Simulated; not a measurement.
## Abstraction of Br: CHBr2F + GeH3 → CHBrF + GeH3Br

Species: CHBr2F (dibromofluoromethane) `FC(Br)Br`, singlet; GeH3 `[GeH3]`, doublet; CHBrF `F[CH]Br`, doublet; GeH3Br `[GeH3][Br]`, singlet. A radical takes Br: the energy is the difference in strength between the C–Br bond broken and the Ge–Br bond made.

Shapes, held fixed at every level: PBE0-D4/def2-TZVP. Programs: an electronic-structure code. The zero-point and thermal change to 298 K, harmonic and unscaled (PBE0-D4/def2-TZVP), is +0.4 kJ/mol.

```
                level                   kind  ΔH(298 K) (kJ/mol)  less CCSD(T)/def2-TZVPP
       MP2/def2-TZVPP    perturbation theory               -68.7                     +8.8
          HF/def2-SVP           Hartree–Fock              -120.4                    -42.9
 r2SCAN-D4/def2-TZVPP               meta-GGA               -84.5                     -7.0
   PBE0-D4/def2-TZVPP          global hybrid               -81.1                     -3.6
r2SCAN0-D4/def2-TZVPP          global hybrid               -90.9                    -13.4
    B2PLYP/def2-TZVPP          double hybrid               -82.6                     -5.1
        CCSD/def2-SVP  coupled cluster or CI               -84.4                     -6.9
   CCSD(T)/def2-TZVPP  coupled cluster or CI               -77.5                      0.0
```

The highest level, CCSD(T)/def2-TZVPP, gives ΔH(298 K) = -77.5 kJ/mol; the levels span -120.4 to -68.7. The column of differences is taken from that level and isn't an error. No measured value is set beside it here. Open shells run unrestricted. Relativity is left out for Br, Ge. Outer-core shells of Br, Ge are correlated, in sets that cover them unevenly.

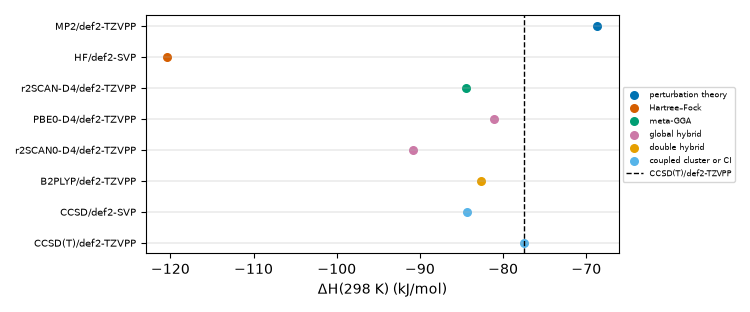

The values of the table, level by level.

Timing: 28 timed runs behind this (inputs of 4 to 5 atoms) needed 0.7 to 59 s of wall time each (median 3.1 s), on 2 to 4 threads of Arm Neoverse V1 or Arm Neoverse V2 (where recorded). For example: PBE0-D4/def2-TZVPP single point (4 runs), 0.7 to 1.9 s each; CCSD(T)/def2-SVP single point (4 runs), 0.75 to 4.5 s each; r2SCAN0-D4/def2-TZVPP single point (4 runs), 1.3 to 3.7 s each; PBE0-D4/def2-TZVP vibrational analysis (4 runs), 6.5 to 59 s each. This isn't a like-for-like benchmark. Some hosts were shared, so the times are rough. The program was a development build.
